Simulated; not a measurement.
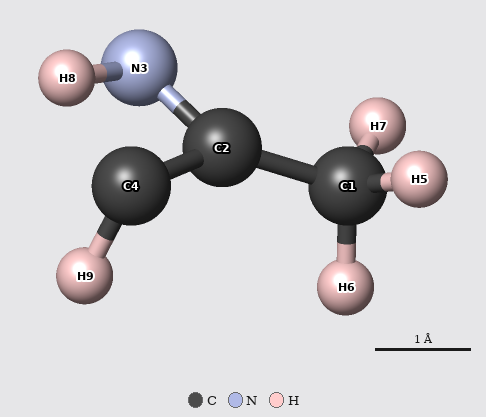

The input geometry (ball-and-stick view, seen at a tilt; atoms are numbered from 1 in the order of the input). Bond lengths as drawn: C–C 1.44 to 1.48 Å, C–H 1.11 to 1.13 Å, C–N 1.30 Å and H–N 1.21 Å.

## Molecular dynamics of C3H5N (part 1 of 3)

C3H5N, computed with RKS PBE-D4/def2-SVP.

It belongs to a series of runs on one base structure; here: dynamics from the highest image of the converged band. Figures and captions count atoms from 1; the log counts them from 0 in places.

## Input
```yaml
crystal:
  periodic: [false, false, false]
  atoms:
    - { symbol: C, position_ang: [-0.339088, 0.931148, -0.760743] }
    - { symbol: C, position_ang: [0.140222, -0.270901, -0.046957] }
    - { symbol: "N", position_ang: [1.307493, -0.833329, -0.013651] }
    - { symbol: C, position_ang: [-0.299041, -1.185462, 0.981875] }
    - { symbol: H, position_ang: [-1.2726, 0.686725, -1.306971] }
    - { symbol: H, position_ang: [-0.596369, 1.727816, -0.032285] }
    - { symbol: H, position_ang: [0.419392, 1.310779, -1.470731] }
    - { symbol: H, position_ang: [0.959581, -1.774067, 0.666814] }
    - { symbol: H, position_ang: [-0.231089, -0.63901, 1.965449] }
basis:
  gaussian: { orbitals: def2-SVP }
hamiltonian:
  xc: pbe
  dispersion: d4
md:
  timestep: 0.5
  n_steps: 200
  ensemble: nve
  temperature: 100.0
  initial_velocities: maxwell_boltzmann
  seed: 4969
```

Launched with:
```bash
dft run input.yaml --threads 1 --pin off --max-ram 2048MiB --backend cpu --events-out ev --progress --plain --runs-dir out
```

## The program's output
```
Engine: dft, x86_64-unknown-linux-gnu
Functional definition: PBE
  parameter kappa = 0.804
  parameter beta = 0.06672455060314922
  exchange = pbe_x(kappa = kappa, mu = beta*pi^2/3)
  correlation = pbe_c(beta = beta)
936 factors; their error is unknown
mean field evaluation 1: about -4661.8420 eV, gradient 5.1e1 eV
mean field evaluation 2: about -4655.7542 eV, gradient 6.9e1 eV
mean field evaluation 4: about -4668.5776 eV, gradient 3.1e0 eV
mean field evaluation 8: about -4668.5497 eV, gradient 3.0e-1 eV
mean field evaluation 16: about -4668.5499 eV, gradient 9.0e-5 eV
mean field -4668.54994854 eV, -171.5660461520 hartree, gradient 1.4e-5 eV, S^2 0.000000; 0 other end points of the search recorded, 0 dependent functions left out
the calculation of the forces begins
reference -4668.54997706 eV, -171.5660472000 hartree; 15, 15 occupied and 66, 66 virtual orbitals, 936 factors
md step     0: t =     0.00 fs  T =   100.0 K  F+E_penalty+E_count = -4668.68693994 eV  E_kin = 0.090482 eV  conserved = -4668.59645794 eV  (29 SCF iters)
these checks for a lower state are left out or cut short: starts, cluster_reference, orbital_swaps, neighbouring_geometries, increment
936 factors; their error is unknown
mean field -4668.54862131 eV, -171.5659973772 hartree, gradient 1.7e-5 eV, S^2 0.000000; 0 other end points of the search recorded, 0 dependent functions left out
the calculation of the forces begins
reference -4668.54864981 eV, -171.5659984245 hartree; 15, 15 occupied and 66, 66 virtual orbitals, 936 factors
md step     1: t =     0.50 fs  T =    98.6 K  F+E_penalty+E_count = -4668.68569254 eV  E_kin = 0.089249 eV  conserved = -4668.59644367 eV  (33 SCF iters)
[... from here on the SCF iterations and repeated set-up lines of each step are left out, up to the last step ...]
md step     2: t =     1.00 fs  T =    95.0 K  F+E_penalty+E_count = -4668.68239413 eV  E_kin = 0.085993 eV  conserved = -4668.59640155 eV  (32 SCF iters)
md step     3: t =     1.50 fs  T =    89.9 K  F+E_penalty+E_count = -4668.67771174 eV  E_kin = 0.081368 eV  conserved = -4668.59634375 eV  (33 SCF iters)
md step     4: t =     2.00 fs  T =    84.3 K  F+E_penalty+E_count = -4668.67255865 eV  E_kin = 0.076272 eV  conserved = -4668.59628664 eV  (33 SCF iters)
md step     5: t =     2.50 fs  T =    79.1 K  F+E_penalty+E_count = -4668.66783888 eV  E_kin = 0.071594 eV  conserved = -4668.59624514 eV  (33 SCF iters)
md step     6: t =     3.00 fs  T =    75.1 K  F+E_penalty+E_count = -4668.66421265 eV  E_kin = 0.067985 eV  conserved = -4668.59622780 eV  (33 SCF iters)
md step     7: t =     3.50 fs  T =    72.6 K  F+E_penalty+E_count = -4668.66196312 eV  E_kin = 0.065730 eV  conserved = -4668.59623361 eV  (33 SCF iters)
md step     8: t =     4.00 fs  T =    71.6 K  F+E_penalty+E_count = -4668.66101135 eV  E_kin = 0.064759 eV  conserved = -4668.59625263 eV  (33 SCF iters)
md step     9: t =     4.50 fs  T =    71.6 K  F+E_penalty+E_count = -4668.66107068 eV  E_kin = 0.064801 eV  conserved = -4668.59626972 eV  (33 SCF iters)
md step    10: t =     5.00 fs  T =    72.5 K  F+E_penalty+E_count = -4668.66188247 eV  E_kin = 0.065613 eV  conserved = -4668.59626994 eV  (33 SCF iters)
md step    11: t =     5.50 fs  T =    74.3 K  F+E_penalty+E_count = -4668.66345056 eV  E_kin = 0.067207 eV  conserved = -4668.59624315 eV  (33 SCF iters)
md step    12: t =     6.00 fs  T =    77.4 K  F+E_penalty+E_count = -4668.66619973 eV  E_kin = 0.070012 eV  conserved = -4668.59618742 eV  (33 SCF iters)
md step    13: t =     6.50 fs  T =    82.8 K  F+E_penalty+E_count = -4668.67101155 eV  E_kin = 0.074903 eV  conserved = -4668.59610849 eV  (32 SCF iters)
md step    14: t =     7.00 fs  T =    91.9 K  F+E_penalty+E_count = -4668.67913567 eV  E_kin = 0.083118 eV  conserved = -4668.59601809 eV  (32 SCF iters)
md step    15: t =     7.50 fs  T =   106.2 K  F+E_penalty+E_count = -4668.69200862 eV  E_kin = 0.096078 eV  conserved = -4668.59593032 eV  (32 SCF iters)
md step    16: t =     8.00 fs  T =   127.3 K  F+E_penalty+E_count = -4668.71103785 eV  E_kin = 0.115180 eV  conserved = -4668.59585756 eV  (32 SCF iters)
md step    17: t =     8.50 fs  T =   156.5 K  F+E_penalty+E_count = -4668.73741485 eV  E_kin = 0.141607 eV  conserved = -4668.59580761 eV  (28 SCF iters)
md step    18: t =     9.00 fs  T =   194.8 K  F+E_penalty+E_count = -4668.77200399 eV  E_kin = 0.176221 eV  conserved = -4668.59578300 eV  (32 SCF iters)
md step    19: t =     9.50 fs  T =   242.6 K  F+E_penalty+E_count = -4668.81532167 eV  E_kin = 0.219541 eV  conserved = -4668.59578046 eV  (31 SCF iters)
md step    20: t =    10.00 fs  T =   300.4 K  F+E_penalty+E_count = -4668.86759567 eV  E_kin = 0.271801 eV  conserved = -4668.59579495 eV  (32 SCF iters)
md step    21: t =    10.50 fs  T =   368.1 K  F+E_penalty+E_count = -4668.92885449 eV  E_kin = 0.333029 eV  conserved = -4668.59582534 eV  (31 SCF iters)
md step    22: t =    11.00 fs  T =   445.5 K  F+E_penalty+E_count = -4668.99895545 eV  E_kin = 0.403074 eV  conserved = -4668.59588157 eV  (32 SCF iters)
md step    23: t =    11.50 fs  T =   532.2 K  F+E_penalty+E_count = -4669.07748145 eV  E_kin = 0.481509 eV  conserved = -4668.59597230 eV  (32 SCF iters, 3 dispersion substeps)
md step    24: t =    12.00 fs  T =   627.2 K  F+E_penalty+E_count = -4669.16362434 eV  E_kin = 0.567540 eV  conserved = -4668.59608470 eV  (32 SCF iters, 3 dispersion substeps)
md step    25: t =    12.50 fs  T =   729.5 K  F+E_penalty+E_count = -4669.25624014 eV  E_kin = 0.660037 eV  conserved = -4668.59620282 eV  (32 SCF iters, 3 dispersion substeps)
md step    26: t =    13.00 fs  T =   837.4 K  F+E_penalty+E_count = -4669.35403069 eV  E_kin = 0.757720 eV  conserved = -4668.59631033 eV  (31 SCF iters, 3 dispersion substeps)
md step    27: t =    13.50 fs  T =   949.7 K  F+E_penalty+E_count = -4669.45570166 eV  E_kin = 0.859289 eV  conserved = -4668.59641241 eV  (31 SCF iters, 3 dispersion substeps)
md step    28: t =    14.00 fs  T =  1064.6 K  F+E_penalty+E_count = -4669.55984936 eV  E_kin = 0.963299 eV  conserved = -4668.59655030 eV  (31 SCF iters, 3 dispersion substeps)
md step    29: t =    14.50 fs  T =  1180.0 K  F+E_penalty+E_count = -4669.66443419 eV  E_kin = 1.067648 eV  conserved = -4668.59678660 eV  (31 SCF iters, 3 dispersion substeps)
md step    30: t =    15.00 fs  T =  1291.9 K  F+E_penalty+E_count = -4669.76607436 eV  E_kin = 1.168918 eV  conserved = -4668.59715608 eV  (31 SCF iters, 3 dispersion substeps)
md step    31: t =    15.50 fs  T =  1395.0 K  F+E_penalty+E_count = -4669.85980137 eV  E_kin = 1.262186 eV  conserved = -4668.59761564 eV  (32 SCF iters, 3 dispersion substeps)
md step    32: t =    16.00 fs  T =  1482.9 K  F+E_penalty+E_count = -4669.93985087 eV  E_kin = 1.341801 eV  conserved = -4668.59804993 eV  (31 SCF iters, 3 dispersion substeps)
md step    33: t =    16.50 fs  T =  1550.6 K  F+E_penalty+E_count = -4670.00133314 eV  E_kin = 1.402999 eV  conserved = -4668.59833443 eV  (32 SCF iters, 3 dispersion substeps)
md step    34: t =    17.00 fs  T =  1595.3 K  F+E_penalty+E_count = -4670.04190549 eV  E_kin = 1.443503 eV  conserved = -4668.59840265 eV  (31 SCF iters, 3 dispersion substeps)
md step    35: t =    17.50 fs  T =  1618.3 K  F+E_penalty+E_count = -4670.06255207 eV  E_kin = 1.464283 eV  conserved = -4668.59826938 eV  (28 SCF iters, 3 dispersion substeps)
md step    36: t =    18.00 fs  T =  1623.7 K  F+E_penalty+E_count = -4670.06720029 eV  E_kin = 1.469195 eV  conserved = -4668.59800535 eV  (31 SCF iters, 3 dispersion substeps)
md step    37: t =    18.50 fs  T =  1617.8 K  F+E_penalty+E_count = -4670.06154426 eV  E_kin = 1.463844 eV  conserved = -4668.59770017 eV  (31 SCF iters, 3 dispersion substeps)
md step    38: t =    19.00 fs  T =  1607.2 K  F+E_penalty+E_count = -4670.05165337 eV  E_kin = 1.454228 eV  conserved = -4668.59742516 eV  (31 SCF iters, 3 dispersion substeps)
md step    39: t =    19.50 fs  T =  1597.7 K  F+E_penalty+E_count = -4670.04286035 eV  E_kin = 1.445636 eV  conserved = -4668.59722453 eV  (31 SCF iters, 3 dispersion substeps)
md step    40: t =    20.00 fs  T =  1593.7 K  F+E_penalty+E_count = -4670.03910366 eV  E_kin = 1.441992 eV  conserved = -4668.59711188 eV  (31 SCF iters, 3 dispersion substeps)
md step    41: t =    20.50 fs  T =  1597.7 K  F+E_penalty+E_count = -4670.04272935 eV  E_kin = 1.445648 eV  conserved = -4668.59708146 eV  (31 SCF iters, 3 dispersion substeps)
md step    42: t =    21.00 fs  T =  1610.8 K  F+E_penalty+E_count = -4670.05460576 eV  E_kin = 1.457489 eV  conserved = -4668.59711665 eV  (31 SCF iters, 3 dispersion substeps)
md step    43: t =    21.50 fs  T =  1632.6 K  F+E_penalty+E_count = -4670.07439848 eV  E_kin = 1.477200 eV  conserved = -4668.59719869 eV  (31 SCF iters, 3 dispersion substeps)
md step    44: t =    22.00 fs  T =  1661.7 K  F+E_penalty+E_count = -4670.10087541 eV  E_kin = 1.503562 eV  conserved = -4668.59731349 eV  (32 SCF iters, 3 dispersion substeps)
md step    45: t =    22.50 fs  T =  1696.1 K  F+E_penalty+E_count = -4670.13214630 eV  E_kin = 1.534695 eV  conserved = -4668.59745143 eV  (31 SCF iters, 3 dispersion substeps)
md step    46: t =    23.00 fs  T =  1733.2 K  F+E_penalty+E_count = -4670.16581294 eV  E_kin = 1.568204 eV  conserved = -4668.59760920 eV  (32 SCF iters, 3 dispersion substeps)
md step    47: t =    23.50 fs  T =  1769.7 K  F+E_penalty+E_count = -4670.19903213 eV  E_kin = 1.601248 eV  conserved = -4668.59778413 eV  (31 SCF iters, 3 dispersion substeps)
md step    48: t =    24.00 fs  T =  1802.1 K  F+E_penalty+E_count = -4670.22855824 eV  E_kin = 1.630588 eV  conserved = -4668.59797006 eV  (31 SCF iters, 3 dispersion substeps)
md step    49: t =    24.50 fs  T =  1826.5 K  F+E_penalty+E_count = -4670.25083745 eV  E_kin = 1.652686 eV  conserved = -4668.59815130 eV  (31 SCF iters, 3 dispersion substeps)
md step    50: t =    25.00 fs  T =  1839.0 K  F+E_penalty+E_count = -4670.26224030 eV  E_kin = 1.663937 eV  conserved = -4668.59830284 eV  (31 SCF iters, 3 dispersion substeps)
md step    51: t =    25.50 fs  T =  1835.8 K  F+E_penalty+E_count = -4670.25946346 eV  E_kin = 1.661071 eV  conserved = -4668.59839235 eV  (31 SCF iters, 3 dispersion substeps)
md step    52: t =    26.00 fs  T =  1814.4 K  F+E_penalty+E_count = -4670.24005633 eV  E_kin = 1.641664 eV  conserved = -4668.59839243 eV  (31 SCF iters, 3 dispersion substeps)
md step    53: t =    26.50 fs  T =  1773.4 K  F+E_penalty+E_count = -4670.20290456 eV  E_kin = 1.604612 eV  conserved = -4668.59829270 eV  (29 SCF iters, 3 dispersion substeps)
md step    54: t =    27.00 fs  T =  1713.5 K  F+E_penalty+E_count = -4670.14848471 eV  E_kin = 1.550380 eV  conserved = -4668.59810450 eV  (31 SCF iters, 3 dispersion substeps)
md step    55: t =    27.50 fs  T =  1636.7 K  F+E_penalty+E_count = -4670.07878421 eV  E_kin = 1.480923 eV  conserved = -4668.59786072 eV  (31 SCF iters, 3 dispersion substeps)
md step    56: t =    28.00 fs  T =  1546.5 K  F+E_penalty+E_count = -4669.99689571 eV  E_kin = 1.399297 eV  conserved = -4668.59759885 eV  (31 SCF iters, 3 dispersion substeps)
md step    57: t =    28.50 fs  T =  1446.8 K  F+E_penalty+E_count = -4669.90647572 eV  E_kin = 1.309127 eV  conserved = -4668.59734906 eV  (31 SCF iters, 3 dispersion substeps)
md step    58: t =    29.00 fs  T =  1341.9 K  F+E_penalty+E_count = -4669.81126313 eV  E_kin = 1.214137 eV  conserved = -4668.59712590 eV  (31 SCF iters, 3 dispersion substeps)
md step    59: t =    29.50 fs  T =  1235.4 K  F+E_penalty+E_count = -4669.71478634 eV  E_kin = 1.117856 eV  conserved = -4668.59693034 eV  (31 SCF iters, 3 dispersion substeps)
md step    60: t =    30.00 fs  T =  1131.2 K  F+E_penalty+E_count = -4669.62026668 eV  E_kin = 1.023512 eV  conserved = -4668.59675502 eV  (31 SCF iters, 3 dispersion substeps)
md step    61: t =    30.50 fs  T =  1032.3 K  F+E_penalty+E_count = -4669.53065050 eV  E_kin = 0.934057 eV  conserved = -4668.59659329 eV  (32 SCF iters, 3 dispersion substeps)
md step    62: t =    31.00 fs  T =   941.9 K  F+E_penalty+E_count = -4669.44867308 eV  E_kin = 0.852233 eV  conserved = -4668.59644035 eV  (31 SCF iters, 3 dispersion substeps)
md step    63: t =    31.50 fs  T =   862.7 K  F+E_penalty+E_count = -4669.37691556 eV  E_kin = 0.780622 eV  conserved = -4668.59629370 eV  (32 SCF iters, 3 dispersion substeps)
md step    64: t =    32.00 fs  T =   797.6 K  F+E_penalty+E_count = -4669.31784503 eV  E_kin = 0.721693 eV  conserved = -4668.59615203 eV  (32 SCF iters, 3 dispersion substeps)
md step    65: t =    32.50 fs  T =   749.1 K  F+E_penalty+E_count = -4669.27384079 eV  E_kin = 0.677825 eV  conserved = -4668.59601531 eV  (32 SCF iters, 3 dispersion substeps)
md step    66: t =    33.00 fs  T =   719.8 K  F+E_penalty+E_count = -4669.24719924 eV  E_kin = 0.651314 eV  conserved = -4668.59588511 eV  (32 SCF iters, 3 dispersion substeps)
md step    67: t =    33.50 fs  T =   712.1 K  F+E_penalty+E_count = -4669.24010528 eV  E_kin = 0.644339 eV  conserved = -4668.59576596 eV  (32 SCF iters, 3 dispersion substeps)
md step    68: t =    34.00 fs  T =   728.2 K  F+E_penalty+E_count = -4669.25455581 eV  E_kin = 0.658890 eV  conserved = -4668.59566533 eV  (32 SCF iters, 3 dispersion substeps)
md step    69: t =    34.50 fs  T =   769.9 K  F+E_penalty+E_count = -4669.29223361 eV  E_kin = 0.696640 eV  conserved = -4668.59559361 eV  (32 SCF iters, 3 dispersion substeps)
md step    70: t =    35.00 fs  T =   838.6 K  F+E_penalty+E_count = -4669.35433658 eV  E_kin = 0.758774 eV  conserved = -4668.59556297 eV  (32 SCF iters, 3 dispersion substeps)
md step    71: t =    35.50 fs  T =   934.8 K  F+E_penalty+E_count = -4669.44137208 eV  E_kin = 0.845782 eV  conserved = -4668.59558978 eV  (31 SCF iters, 3 dispersion substeps)
md step    72: t =    36.00 fs  T =  1057.9 K  F+E_penalty+E_count = -4669.55289967 eV  E_kin = 0.957203 eV  conserved = -4668.59569668 eV  (49 SCF iters, 3 dispersion substeps)
md step    73: t =    36.50 fs  T =  1206.1 K  F+E_penalty+E_count = -4669.68719149 eV  E_kin = 1.091274 eV  conserved = -4668.59591727 eV  (31 SCF iters, 3 dispersion substeps)
md step    74: t =    37.00 fs  T =  1375.4 K  F+E_penalty+E_count = -4669.84078185 eV  E_kin = 1.244493 eV  conserved = -4668.59628850 eV  (31 SCF iters, 3 dispersion substeps)
md step    75: t =    37.50 fs  T =  1559.6 K  F+E_penalty+E_count = -4670.00800166 eV  E_kin = 1.411167 eV  conserved = -4668.59683501 eV  (31 SCF iters, 3 dispersion substeps)
md step    76: t =    38.00 fs  T =  1749.8 K  F+E_penalty+E_count = -4670.18075234 eV  E_kin = 1.583212 eV  conserved = -4668.59754082 eV  (29 SCF iters, 3 dispersion substeps)
md step    77: t =    38.50 fs  T =  1934.7 K  F+E_penalty+E_count = -4670.34887242 eV  E_kin = 1.750537 eV  conserved = -4668.59833576 eV  (31 SCF iters, 3 dispersion substeps)
md step    78: t =    39.00 fs  T =  2102.2 K  F+E_penalty+E_count = -4670.50124589 eV  E_kin = 1.902138 eV  conserved = -4668.59910772 eV  (29 SCF iters, 3 dispersion substeps)
md step    79: t =    39.50 fs  T =  2241.0 K  F+E_penalty+E_count = -4670.62743877 eV  E_kin = 2.027703 eV  conserved = -4668.59973580 eV  (29 SCF iters, 3 dispersion substeps)
md step    80: t =    40.00 fs  T =  2342.1 K  F+E_penalty+E_count = -4670.71935461 eV  E_kin = 2.119218 eV  conserved = -4668.60013675 eV  (30 SCF iters, 3 dispersion substeps)
md step    81: t =    40.50 fs  T =  2400.5 K  F+E_penalty+E_count = -4670.77233480 eV  E_kin = 2.172057 eV  conserved = -4668.60027829 eV  (30 SCF iters, 3 dispersion substeps)
md step    82: t =    41.00 fs  T =  2415.2 K  F+E_penalty+E_count = -4670.78550093 eV  E_kin = 2.185324 eV  conserved = -4668.60017682 eV  (29 SCF iters, 3 dispersion substeps)
md step    83: t =    41.50 fs  T =  2388.9 K  F+E_penalty+E_count = -4670.76141998 eV  E_kin = 2.161536 eV  conserved = -4668.59988351 eV  (29 SCF iters, 3 dispersion substeps)
md step    84: t =    42.00 fs  T =  2327.4 K  F+E_penalty+E_count = -4670.70532062 eV  E_kin = 2.105862 eV  conserved = -4668.59945911 eV  (30 SCF iters, 3 dispersion substeps)
md step    85: t =    42.50 fs  T =  2238.2 K  F+E_penalty+E_count = -4670.62417187 eV  E_kin = 2.025206 eV  conserved = -4668.59896591 eV  (30 SCF iters, 3 dispersion substeps)
md step    86: t =    43.00 fs  T =  2130.1 K  F+E_penalty+E_count = -4670.52577406 eV  E_kin = 1.927313 eV  conserved = -4668.59846066 eV  (29 SCF iters, 3 dispersion substeps)
md step    87: t =    43.50 fs  T =  2011.4 K  F+E_penalty+E_count = -4670.41794558 eV  E_kin = 1.819958 eV  conserved = -4668.59798794 eV  (30 SCF iters, 3 dispersion substeps)
md step    88: t =    44.00 fs  T =  1890.2 K  F+E_penalty+E_count = -4670.30787616 eV  E_kin = 1.710294 eV  conserved = -4668.59758222 eV  (30 SCF iters, 3 dispersion substeps)
md step    89: t =    44.50 fs  T =  1773.1 K  F+E_penalty+E_count = -4670.20164158 eV  E_kin = 1.604376 eV  conserved = -4668.59726591 eV  (30 SCF iters, 3 dispersion substeps)
```

Timing: the PBE-D4/def2-SVP dynamics run behind this (9 atoms in its input) needed 7.1 min of wall time on one thread of Intel Xeon at 2.7 GHz, with a peak memory of 0.15 GiB. The host was shared, and the program was a development build.
